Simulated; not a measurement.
# Calculations on BH4F

**1. Relaxation**

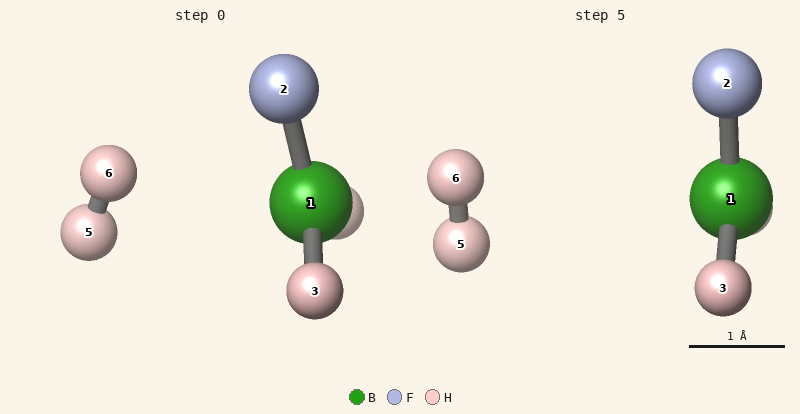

The structure of BH$_{4}$F before (left) and after (right) a relaxation, at one scale.

A ball-and-stick model, seen at a tilt.

The run was meant to prepare an end point of a later path (reaction) calculation, from a guessed geometry; whether the relaxed structure still is that end point isn't judged here.

Theory: RKS B3LYP/def2-SVP. Set-up: no spin polarisation; force threshold 0.03 eV/Å; at most 50 steps.

**What changed between the two?**

The atom that moves furthest after the best rigid fit is an H atom (0.57 Å). By element the largest moves are H 0.57 Å, F 0.46 Å, B 0.22 Å. Near-neighbour distances that change, for instance: H–H 0.718 → 0.761 Å, B–F 1.324 → 1.319 Å. The energy falls by 3.55 kcal/mol in 5 geometry steps. Largest force component: 1.3 eV/Å at the start, 0.024 eV/Å at the end. Cost: 4.8 s on 1 thread of Intel(R) Xeon(R) 6975P-C (Granite Rapids) (shared host), peak memory 0.11 GiB.

**2. Relaxation**

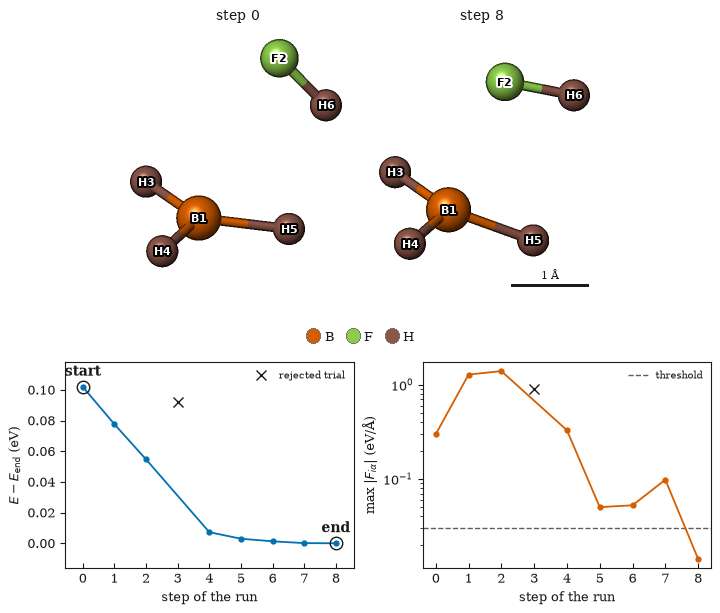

First and last geometry of a relaxation of BH4F, with the history of the run. A ball-and-stick model, seen from a free direction.

The run was meant to prepare an end point of a later path (reaction) calculation, from a guessed geometry; whether the relaxed structure still is that end point isn't judged here.

Theory: RKS B3LYP/def2-SVP.

Input
```yaml
crystal:
  periodic: [false, false, false]
  atoms:
    - { symbol: B, position_ang: [0.022058, -0.377894, -0.393508] }
    - { symbol: F, position_ang: [0.013448, -0.026687, 2.095327] }
    - { symbol: H, position_ang: [1.056667, 0.158191, -0.684958] }
    - { symbol: H, position_ang: [-1.039235, 0.124161, -0.647482] }
    - { symbol: H, position_ang: [0.052201, -1.487285, 0.06168] }
    - { symbol: H, position_ang: [0.006261, -0.916385, 1.833142] }
basis:
  gaussian: { orbitals: def2-SVP }
hamiltonian:
  xc: b3lyp
relax:
  f_tol: 0.03
  max_steps: 50
```

Run as
```bash
dft run input.yaml --threads 1 --pin off --max-ram 2048MiB --backend cpu --events-out ev --progress --plain --runs-dir out
```

Q: What do the curves and the structures tell?

A: It converged. The energy falls by 0.102 eV in 7 accepted moves (8 points after the start). The largest force component goes from 0.3 to 0.014 eV/Å. The line search rejected the trial step at point 3 of the run, counted from 0. The atom that moves furthest after the best rigid fit is F2 (0.41 Å). By element the largest moves are F 0.41 Å, H 0.16 Å, B 0.14 Å. Among the contacts that change: B1–F2 2.514 → 1.974 Å, B1–H5 1.200 → 1.213 Å, F2–H6 0.928 → 0.932 Å.

| step | E − E(0), eV | largest force component, eV/Å | note |
| --- | --- | --- | --- |
| 0 | 0.0000 | 0.2988 |  |
| 1 | -0.0244 | 1.2863 |  |
| 2 | -0.0473 | 1.3983 |  |
| 3 | -0.0101 | 0.9040 | rejected |
| 4 | -0.0948 | 0.3291 |  |
| 5 | -0.0990 | 0.0501 |  |
| 6 | -0.1007 | 0.0525 |  |
| 7 | -0.1019 | 0.0982 |  |
| 8 | -0.1020 | 0.0141 |  |

**3. Path**

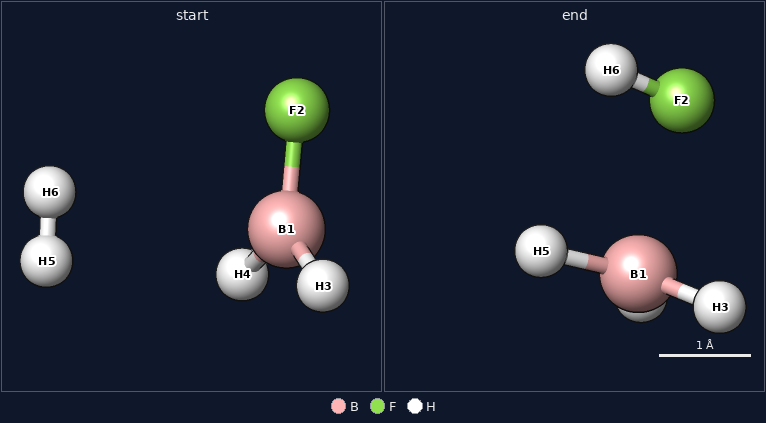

The two relaxed end points of a path for BH4F, made up at the start of BH$_{2}$F and H2. Style: ball-and-stick. Shown at a tilt.

Method: RKS B3LYP/def2-SVP.

Settings: 7 movable images; climbing image; force threshold 0.05 eV/Å; iteration limit 60.

Start:
```xyz
6

B    -0.0103    0.4735    0.0236
F    -0.0225    0.9924    1.2366
H     1.0612    0.2922   -0.5014
H    -1.0718    0.2258   -0.4944
H     0.0799   -2.3877    0.6434
H     0.0750   -2.1221    1.3565
```

End:
```xyz
6

B     0.0141   -0.3512   -0.2513
F     0.0116   -0.0554    1.7002
H     1.0376    0.2267   -0.5143
H    -1.0446    0.1629   -0.5075
H     0.0515   -1.5565   -0.1166
H     0.0413   -0.9523    1.9538
```

Predict the minimum-energy path and its barrier.

Answer. Forward barrier 165.6 kJ/mol, backward barrier 38.2 kJ/mol, with image 6 at the top; the reaction energy is +127.5 kJ/mol. Breaking: B1–F2 (1.32 → 1.64 at the top → 1.97 Å), H5–H6 (0.76 → 1.07 at the top → 2.16 Å). Forming: B1–H5 (2.93 → 1.32 at the top → 1.21 Å), F2–H6 (3.12 → 1.14 at the top → 0.93 Å). The band converged in 12 iterations. The largest component of the band force went from 4 to 0.023 eV/Å. The climbing image converged on the top of the path. Its vibrational analysis gives one imaginary mode (1142i cm⁻¹), as a transition state must have.

Energies of the converged images:

```
image  path (Å)  E (kJ/mol)
    0      0.00         0.0
    1      0.35         1.0
    2      0.69         4.7
    3      1.04        15.6
    4      1.38        44.2
    5      1.73       109.8
    6      2.08       165.6
    7      2.54       135.2
    8      3.00       127.5
```

The geometry at the top of the path:

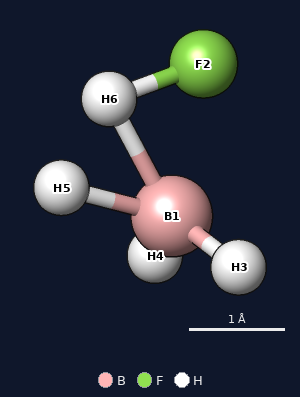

Limits of the set-up: the start holds two separate molecules, 2.9 Å apart at their closest, whose relative position is a soft coordinate and is computed without a dispersion correction.

Cost: 55 s on 1 thread of Intel(R) Xeon(R) 6975P-C (Granite Rapids) (shared host), peak memory 0.094 GiB.
